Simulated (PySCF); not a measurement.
# C₂H₉NSi: core binding energies at several levels of theory, part 2 of 3

PySCF 2.14.0. Atoms count from 0. Earlier steps stand in the parts before.

### 6 Core holes by ΔSCF: PBE, X2C

The job: settings as JSON, then the geometry in Å.

```
{"job": {"kind": "xps", "xc": "PBE"}, "charge": 0, "multiplicity": 1}
C      1.903362     0.169730     0.352095
C      0.582847    -0.575020     0.252304
N     -0.371232     0.104631    -0.595461
Si    -2.063022     0.252929    -0.275642
H      1.747603     1.182742     0.752401
H      2.614185    -0.362181     1.003488
H      2.372756     0.270547    -0.640368
H      0.771726    -1.614918    -0.084447
H      0.140810    -0.667962     1.259589
H     -0.055063     0.227308    -1.551440
H     -2.251468     0.747540     1.124006
H     -2.866963    -1.012587    -0.394315
H     -2.617447     1.231397    -1.259504
```

Level: delta-SCF UKS PBE, pcX-2 on the ionised atom, pcseg-1 elsewhere, spin-free X2C.

What it wrote:

```text
ground state, core basis on atom 0 (C), 136 functions
  cycle   1  E = -426.05899165  |g| = 5.14e-01
  cycle   2  E = -425.90506278  |g| = 9.41e-01
  cycle   3  E = -426.12302304  |g| = 1.24e-01
  cycle   4  E = -426.12646741  |g| = 4.90e-02
  cycle   5  E = -426.12700328  |g| = 7.63e-03
  cycle   6  E = -426.12701645  |g| = 2.75e-03
  cycle   7  E = -426.12701679  |g| = 6.19e-04
  cycle   8  E = -426.12701905  |g| = 1.41e-04
  E(ground) = -426.12704288 Eh
hole in C 1s of atom 0
  cycle   1  E = -414.92770123  |g| = 1.52e+00
  cycle   2  E = -413.95640568  |g| = 2.03e+00
  cycle   3  E = -415.41316715  |g| = 3.87e-01
  cycle   4  E = -415.43897374  |g| = 2.96e-01
  cycle   5  E = -415.47615989  |g| = 5.76e-02
  cycle   6  E = -415.47751700  |g| = 1.62e-02
  cycle   7  E = -415.47764016  |g| = 3.56e-03
  cycle   8  E = -415.47764650  |g| = 8.65e-04
  cycle   9  E = -415.47764682  |g| = 2.40e-04
  E(ion) = -415.47769573 Eh   <S^2> = 0.7605   hole on atom = 1.000   binding energy = 289.783 eV
ground state, core basis on atom 1 (C), 136 functions
  cycle   1  E = -426.12789906  |g| = 7.28e-02
  cycle   2  E = -426.12781407  |g| = 2.51e-02
  cycle   3  E = -426.12772799  |g| = 3.12e-02
  cycle   4  E = -426.12795762  |g| = 3.53e-03
  cycle   5  E = -426.12796031  |g| = 5.77e-04
  cycle   6  E = -426.12796068  |g| = 9.60e-05
  E(ground) = -426.12810827 Eh
hole in C 1s of atom 1
  cycle   1  E = -414.89010079  |g| = 1.52e+00
  cycle   2  E = -413.43942895  |g| = 2.30e+00
  cycle   3  E = -415.37778258  |g| = 3.71e-01
  cycle   4  E = -415.42257585  |g| = 2.17e-01
  cycle   5  E = -415.44017116  |g| = 9.22e-02
  cycle   6  E = -415.44372182  |g| = 9.44e-03
  cycle   7  E = -415.44377538  |g| = 2.03e-03
  cycle   8  E = -415.44377702  |g| = 6.39e-04
  cycle   9  E = -415.44377810  |g| = 3.17e-04
  E(ion) = -415.44393656 Eh   <S^2> = 0.7611   hole on atom = 1.000   binding energy = 290.731 eV
ground state, core basis on atom 2 (N), 136 functions
  cycle   1  E = -426.14027678  |g| = 9.18e-02
  cycle   2  E = -426.14000218  |g| = 4.32e-02
  cycle   3  E = -426.13969747  |g| = 5.81e-02
  cycle   4  E = -426.14038176  |g| = 5.16e-03
  cycle   5  E = -426.14039034  |g| = 6.57e-04
  cycle   6  E = -426.14039022  |g| = 1.07e-04
  E(ground) = -426.14056424 Eh
hole in N 1s of atom 2
  cycle   1  E = -410.60658384  |g| = 1.89e+00
  cycle   2  E = -409.51699375  |g| = 2.38e+00
  cycle   3  E = -411.24458391  |g| = 4.15e-01
  cycle   4  E = -411.30052908  |g| = 1.49e-01
  cycle   5  E = -411.30986474  |g| = 5.67e-02
  cycle   6  E = -411.31134458  |g| = 5.96e-03
  cycle   7  E = -411.31136341  |g| = 1.40e-03
  cycle   8  E = -411.31136410  |g| = 2.82e-04
  E(ion) = -411.31142541 Eh   <S^2> = 0.7586   hole on atom = 1.000   binding energy = 403.521 eV
ground state, core basis on atom 3 (Si), 147 functions
  cycle   1  E = -426.19733157  |g| = 2.68e-01
  cycle   2  E = -426.19724163  |g| = 5.46e-02
  cycle   3  E = -426.19680261  |g| = 6.43e-02
  cycle   4  E = -426.19756149  |g| = 1.95e-02
  cycle   5  E = -426.19764323  |g| = 1.86e-03
  cycle   6  E = -426.19764347  |g| = 4.33e-04
  E(ground) = -426.19771362 Eh
hole in Si 1s of atom 3
  cycle   1  E = -357.37671993  |g| = 4.42e+00
  cycle   2  E = -357.21461152  |g| = 2.37e+00
  cycle   3  E = -357.97372635  |g| = 9.18e-01
  cycle   4  E = -358.33507930  |g| = 4.95e-01
  cycle   5  E = -358.42851470  |g| = 2.31e-01
  cycle   6  E = -358.45483025  |g| = 4.50e-02
  cycle   7  E = -358.45555266  |g| = 1.93e-02
  cycle   8  E = -358.45574843  |g| = 2.28e-03
  cycle   9  E = -358.45575054  |g| = 5.73e-04
  cycle  10  E = -358.45575079  |g| = 2.33e-04
  E(ion) = -358.45583305 Eh   <S^2> = 0.7514   hole on atom = 1.000   binding energy = 1843.350 eV
hole in Si 2p of atom 3
  cycle   1  E = -421.96528173  |g| = 1.23e+00
  cycle   2  E = -421.74934591  |g| = 1.22e+00
  cycle   3  E = -422.22122203  |g| = 3.55e-01
  cycle   4  E = -422.27281598  |g| = 1.91e-01
  cycle   5  E = -422.28805799  |g| = 5.93e-02
  cycle   6  E = -422.28975503  |g| = 1.78e-02
  cycle   7  E = -422.28991156  |g| = 2.23e-03
  cycle   8  E = -422.28991378  |g| = 6.01e-04
  cycle   9  E = -422.28991425  |g| = 1.46e-04
  E(ion) = -422.28996843 Eh   <S^2> = 0.7517   hole on atom = 1.002   binding energy = 106.335 eV
  2p3/2 = 106.146 eV   2p1/2 = 106.770 eV
```

Wall time 26 s (1 thread of Arm Neoverse N1, shared host); peak memory 0.47 GiB.

The holes in one table. −ε is the ground-state orbital energy:

```
       hole  stands for                  environment  ΔSCF (eV; 2p as the shell's mean)  −ε (eV)   ⟨S²⟩
  C1s on C0          C0                methyl carbon                             289.78    268.9  0.761
  C1s on C1          C1          sp3 CH2 bonded to N                             290.73    269.9  0.761
  N1s on N2          N2  nitrogen bonded to C, Si, H                             403.52    380.3  0.759
Si1s on Si3         Si3     silicon bonded to N, 3 H                            1843.35   1783.4  0.751
Si2p on Si3         Si3     silicon bonded to N, 3 H                             106.35     93.9  0.752
```

With the spin-orbit splitting: Si3 2p3/2 106.15, 2p1/2 106.77 eV. The table gives each 2p level as the mean over the whole 2p shell (two parts 2p3/2, one part 2p1/2), which differs a little from the single hole in the log.

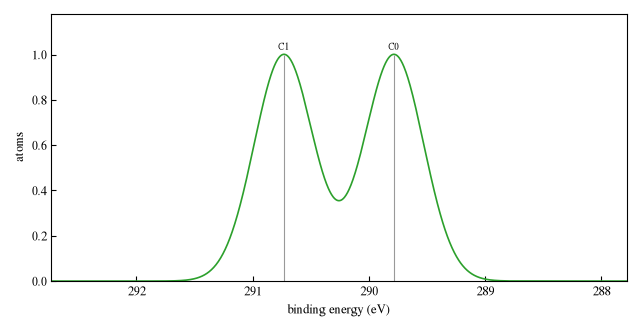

The C1s photoelectron lines, weighted by the number of atoms. Lines are broadened to a width of 0.60 eV (Gaussian).

### 7 Core holes by ΔSCF: HF, X2C

The job, as its differences from that of step 6:

```diff
@@ -1,2 +1,2 @@
-{"job": {"kind": "xps", "xc": "PBE"}, "charge": 0, "multiplicity": 1}
+{"job": {"kind": "xps", "xc": "HF"}, "charge": 0, "multiplicity": 1}
 C      1.903362     0.169730     0.352095
```

With the program's defaults for keys left out, this is: delta-SCF UKS HF, pcX-2 on the ionised atom, pcseg-1 elsewhere, spin-free X2C.

What it wrote:

```text
ground state, core basis on atom 0 (C), 136 functions
  cycle   1  E = -424.89139976  |g| = 3.51e-01
  cycle   2  E = -424.93485708  |g| = 1.05e-01
  cycle   3  E = -424.93830747  |g| = 4.31e-02
  cycle   4  E = -424.93883977  |g| = 5.96e-03
  cycle   5  E = -424.93885188  |g| = 1.93e-03
  cycle   6  E = -424.93885317  |g| = 5.48e-04
  cycle   7  E = -424.93885330  |g| = 1.19e-04
  E(ground) = -424.93885330 Eh
hole in C 1s of atom 0
  cycle   1  E = -413.71673634  |g| = 1.49e+00
  cycle   2  E = -414.08095593  |g| = 7.41e-01
  cycle   3  E = -414.25905532  |g| = 1.00e-01
  cycle   4  E = -414.26323861  |g| = 2.26e-02
  cycle   5  E = -414.26376509  |g| = 1.53e-02
  cycle   6  E = -414.26415791  |g| = 8.18e-03
  cycle   7  E = -414.26433121  |g| = 2.10e-03
  cycle   8  E = -414.26434110  |g| = 5.25e-04
  cycle   9  E = -414.26434149  |g| = 2.03e-04
  E(ion) = -414.26434149 Eh   <S^2> = 0.7860   hole on atom = 1.000   binding energy = 290.468 eV
ground state, core basis on atom 1 (C), 136 functions
  cycle   1  E = -424.94066984  |g| = 2.66e-02
  cycle   2  E = -424.94074196  |g| = 4.53e-03
  cycle   3  E = -424.94074643  |g| = 1.86e-03
  cycle   4  E = -424.94074731  |g| = 3.13e-04
  E(ground) = -424.94074731 Eh
hole in C 1s of atom 1
  cycle   1  E = -413.67678209  |g| = 1.49e+00
  cycle   2  E = -414.01698073  |g| = 7.93e-01
  cycle   3  E = -414.22268807  |g| = 1.15e-01
  cycle   4  E = -414.22833832  |g| = 2.49e-02
  cycle   5  E = -414.22896076  |g| = 1.63e-02
  cycle   6  E = -414.22938334  |g| = 9.81e-03
  cycle   7  E = -414.22964104  |g| = 3.04e-03
  cycle   8  E = -414.22966382  |g| = 7.58e-04
  cycle   9  E = -414.22966474  |g| = 3.02e-04
  E(ion) = -414.22966474 Eh   <S^2> = 0.7906   hole on atom = 1.000   binding energy = 291.463 eV
ground state, core basis on atom 2 (N), 136 functions
  cycle   1  E = -424.95410255  |g| = 3.33e-02
  cycle   2  E = -424.95422441  |g| = 6.84e-03
  cycle   3  E = -424.95423373  |g| = 3.27e-03
  cycle   4  E = -424.95423607  |g| = 4.44e-04
  E(ground) = -424.95423607 Eh
hole in N 1s of atom 2
  cycle   1  E = -409.41206625  |g| = 1.85e+00
  cycle   2  E = -409.82271153  |g| = 1.03e+00
  cycle   3  E = -410.10840522  |g| = 1.13e-01
  cycle   4  E = -410.11282001  |g| = 2.14e-02
  cycle   5  E = -410.11329563  |g| = 1.20e-02
  cycle   6  E = -410.11350177  |g| = 5.19e-03
  cycle   7  E = -410.11354669  |g| = 1.47e-03
  cycle   8  E = -410.11355006  |g| = 4.33e-04
  E(ion) = -410.11355006 Eh   <S^2> = 0.7759   hole on atom = 1.000   binding energy = 403.836 eV
ground state, core basis on atom 3 (Si), 147 functions
  cycle   1  E = -425.01071590  |g| = 7.48e-02
  cycle   2  E = -425.01096554  |g| = 1.23e-02
  cycle   3  E = -425.01098755  |g| = 6.12e-03
  cycle   4  E = -425.01099575  |g| = 8.49e-04
  cycle   5  E = -425.01099607  |g| = 2.22e-04
  E(ground) = -425.01099607 Eh
hole in Si 1s of atom 3
  cycle   1  E = -356.06929111  |g| = 4.32e+00
  cycle   2  E = -357.01492640  |g| = 9.96e-01
  cycle   3  E = -357.10734304  |g| = 8.80e-02
  cycle   4  E = -357.10936611  |g| = 2.83e-02
  cycle   5  E = -357.10973589  |g| = 6.96e-03
  cycle   6  E = -357.10977696  |g| = 2.92e-03
  cycle   7  E = -357.10979096  |g| = 1.60e-03
  cycle   8  E = -357.10979742  |g| = 7.21e-04
  cycle   9  E = -357.10979881  |g| = 2.86e-04
  E(ion) = -357.10979881 Eh   <S^2> = 0.7544   hole on atom = 1.000   binding energy = 1847.686 eV
hole in Si 2p of atom 3
  cycle   1  E = -420.78373885  |g| = 1.20e+00
  cycle   2  E = -421.06893969  |g| = 3.87e-01
  cycle   3  E = -421.09480749  |g| = 3.46e-02
  cycle   4  E = -421.09534904  |g| = 1.64e-02
  cycle   5  E = -421.09552561  |g| = 6.44e-03
  cycle   6  E = -421.09558682  |g| = 3.44e-03
  cycle   7  E = -421.09561375  |g| = 1.52e-03
  cycle   8  E = -421.09561941  |g| = 5.32e-04
  cycle   9  E = -421.09562002  |g| = 1.90e-04
  E(ion) = -421.09562002 Eh   <S^2> = 0.7594   hole on atom = 1.002   binding energy = 106.543 eV
  2p3/2 = 106.355 eV   2p1/2 = 106.950 eV
```

It took 23 s on 1 thread of Arm Neoverse N1, shared host; peak memory 0.47 GiB.

Binding energies by hole, beside the orbital energy of the ground state; the difference holds orbital relaxation and, for a density functional, its self-interaction error:

```
       hole  stands for                  environment  ΔSCF (eV; 2p as the shell's mean)  −ε (eV)   ⟨S²⟩
  C1s on C0          C0                methyl carbon                             290.47    305.4  0.786
  C1s on C1          C1          sp3 CH2 bonded to N                             291.46    306.5  0.791
  N1s on N2          N2  nitrogen bonded to C, Si, H                             403.84    422.9  0.776
Si1s on Si3         Si3     silicon bonded to N, 3 H                            1847.69   1876.0  0.754
Si2p on Si3         Si3     silicon bonded to N, 3 H                             106.55    115.0  0.759
```

With the spin-orbit splitting: Si3 2p3/2 106.35, 2p1/2 106.95 eV. The table gives each 2p level as the mean over the whole 2p shell (two parts 2p3/2, one part 2p1/2), which differs a little from the single hole in the log.

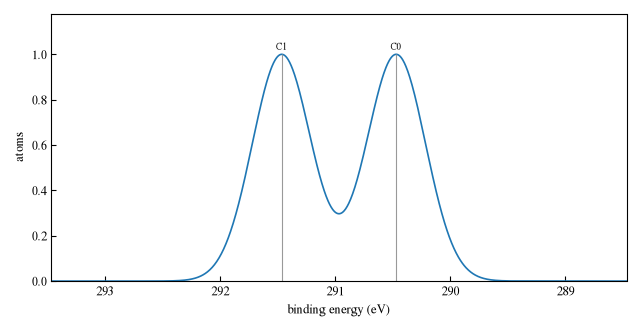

The C1s photoelectron lines, weighted by the number of atoms. Lines are broadened to a width of 0.60 eV (Gaussian).

### 8 X-ray photoelectron lines: SCAN, X2C

The job, as its differences from that of step 7:

```diff
@@ -1,2 +1,2 @@
-{"job": {"kind": "xps", "xc": "HF"}, "charge": 0, "multiplicity": 1}
+{"job": {"kind": "xps", "basis": "pcX-1"}, "charge": 0, "multiplicity": 1}
 C      1.903362     0.169730     0.352095
```

Level: delta-SCF UKS SCAN, pcX-1 on the ionised atom, pcseg-1 elsewhere, spin-free X2C.

What it wrote:

```text
ground state, core basis on atom 0 (C), 115 functions
  cycle   1  E = -426.31353629  |g| = 4.87e-01
  cycle   2  E = -426.22756528  |g| = 7.59e-01
  cycle   3  E = -426.37010260  |g| = 8.74e-02
  cycle   4  E = -426.37179667  |g| = 3.76e-02
  cycle   5  E = -426.37211985  |g| = 6.65e-03
  cycle   6  E = -426.37212809  |g| = 1.75e-03
  cycle   7  E = -426.37212837  |g| = 6.87e-04
  cycle   8  E = -426.37213040  |g| = 1.69e-04
  E(ground) = -426.41097081 Eh
hole in C 1s of atom 0
  cycle   1  E = -415.14008822  |g| = 1.50e+00
  cycle   2  E = -414.58017195  |g| = 1.73e+00
  cycle   3  E = -415.64763895  |g| = 3.36e-01
  cycle   4  E = -415.67916760  |g| = 1.74e-01
  cycle   5  E = -415.69226404  |g| = 4.52e-02
  cycle   6  E = -415.69313814  |g| = 8.37e-03
  cycle   7  E = -415.69317285  |g| = 3.74e-03
  cycle   8  E = -415.69318247  |g| = 1.30e-03
  cycle   9  E = -415.69318375  |g| = 5.38e-04
  cycle  10  E = -415.69318350  |g| = 1.34e-04
  E(ion) = -415.73098514 Eh   <S^2> = 0.7677   hole on atom = 1.000   binding energy = 290.617 eV
ground state, core basis on atom 1 (C), 115 functions
  cycle   1  E = -426.37184981  |g| = 4.55e-02
  cycle   2  E = -426.37154616  |g| = 5.58e-02
  cycle   3  E = -426.37231049  |g| = 3.18e-03
  cycle   4  E = -426.37231043  |g| = 3.05e-03
  cycle   5  E = -426.37231324  |g| = 5.13e-04
  cycle   6  E = -426.37231401  |g| = 1.04e-04
  E(ground) = -426.41075621 Eh
hole in C 1s of atom 1
  cycle   1  E = -415.09998670  |g| = 1.51e+00
  cycle   2  E = -414.26432186  |g| = 1.92e+00
  cycle   3  E = -415.60728269  |g| = 3.42e-01
  cycle   4  E = -415.65394824  |g| = 7.36e-02
  cycle   5  E = -415.65573068  |g| = 4.41e-02
  cycle   6  E = -415.65655227  |g| = 1.01e-02
  cycle   7  E = -415.65661320  |g| = 3.53e-03
  cycle   8  E = -415.65662898  |g| = 1.79e-03
  cycle   9  E = -415.65663297  |g| = 9.15e-04
  cycle  10  E = -415.65663309  |g| = 1.93e-04
  E(ion) = -415.69402775 Eh   <S^2> = 0.7712   hole on atom = 1.000   binding energy = 291.617 eV
ground state, core basis on atom 2 (N), 115 functions
  cycle   1  E = -426.37225404  |g| = 4.96e-02
  cycle   2  E = -426.37167544  |g| = 7.06e-02
  cycle   3  E = -426.37271173  |g| = 7.74e-03
  cycle   4  E = -426.37271932  |g| = 5.31e-03
  cycle   5  E = -426.37272553  |g| = 4.66e-04
  E(ground) = -426.40973766 Eh
hole in N 1s of atom 2
  cycle   1  E = -410.81132407  |g| = 1.86e+00
  cycle   2  E = -410.12580723  |g| = 2.08e+00
  cycle   3  E = -411.45777007  |g| = 3.97e-01
  cycle   4  E = -411.50940441  |g| = 8.74e-02
  cycle   5  E = -411.51242348  |g| = 3.88e-02
  cycle   6  E = -411.51318106  |g| = 6.17e-03
  cycle   7  E = -411.51320033  |g| = 1.35e-03
  cycle   8  E = -411.51320281  |g| = 5.50e-04
  cycle   9  E = -411.51320327  |g| = 1.06e-04
  E(ion) = -411.54935494 Eh   <S^2> = 0.7644   hole on atom = 1.000   binding energy = 404.372 eV
ground state, core basis on atom 3 (Si), 127 functions
  cycle   1  E = -426.47040437  |g| = 1.85e-01
  cycle   2  E = -426.46990852  |g| = 6.80e-02
  cycle   3  E = -426.46942041  |g| = 7.83e-02
  cycle   4  E = -426.47081018  |g| = 7.70e-03
  cycle   5  E = -426.47081891  |g| = 8.98e-04
  cycle   6  E = -426.47081703  |g| = 1.65e-04
  E(ground) = -426.46762436 Eh
hole in Si 1s of atom 3
  cycle   1  E = -357.54500281  |g| = 4.35e+00
  cycle   2  E = -357.81233882  |g| = 2.03e+00
  cycle   3  E = -358.35523492  |g| = 6.57e-01
  cycle   4  E = -358.53384225  |g| = 3.41e-01
  cycle   5  E = -358.58551060  |g| = 1.20e-01
  cycle   6  E = -358.59282306  |g| = 2.60e-02
  cycle   7  E = -358.59306189  |g| = 1.25e-02
  cycle   8  E = -358.59314473  |g| = 2.22e-03
  cycle   9  E = -358.59314684  |g| = 5.00e-04
  cycle  10  E = -358.59314712  |g| = 1.37e-04
  E(ion) = -358.59872250 Eh   <S^2> = 0.7521   hole on atom = 1.000   binding energy = 1846.807 eV
hole in Si 2p of atom 3
  cycle   1  E = -422.20372161  |g| = 1.22e+00
  cycle   2  E = -422.17185819  |g| = 9.97e-01
  cycle   3  E = -422.48390870  |g| = 2.53e-01
  cycle   4  E = -422.51008706  |g| = 1.33e-01
  cycle   5  E = -422.51802667  |g| = 3.67e-02
  cycle   6  E = -422.51871181  |g| = 9.62e-03
  cycle   7  E = -422.51875400  |g| = 2.75e-03
  cycle   8  E = -422.51875836  |g| = 4.46e-04
  E(ion) = -422.52736915 Eh   <S^2> = 0.7518   hole on atom = 1.002   binding energy = 107.220 eV
  2p3/2 = 107.035 eV   2p1/2 = 107.656 eV
```

Wall time 34 s (1 thread of Arm Neoverse N1, shared host); peak memory 0.4 GiB.

Binding energies by hole, beside the orbital energy of the ground state; the difference holds orbital relaxation and, for a density functional, its self-interaction error:

```csv
hole,stands for,environment,ΔSCF (eV; 2p as the shell's mean),−ε (eV),⟨S²⟩
C1s on C0,C0,methyl carbon,290.62,273.3,0.768
C1s on C1,C1,sp3 CH2 bonded to N,291.62,274.4,0.771
N1s on N2,N2,"nitrogen bonded to C, Si, H",404.37,385.3,0.764
Si1s on Si3,Si3,"silicon bonded to N, 3 H",1846.81,1793.4,0.752
Si2p on Si3,Si3,"silicon bonded to N, 3 H",107.24,96.2,0.752
```

With the spin-orbit splitting: Si3 2p3/2 107.03, 2p1/2 107.66 eV. The table gives each 2p level as the mean over the whole 2p shell (two parts 2p3/2, one part 2p1/2), which differs a little from the single hole in the log.

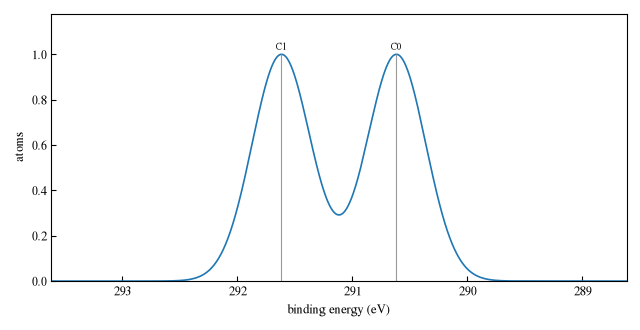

The C1s photoelectron lines, weighted by the number of atoms. Lines are broadened to a width of 0.60 eV (Gaussian).

(Continued in part 3 of 3.)
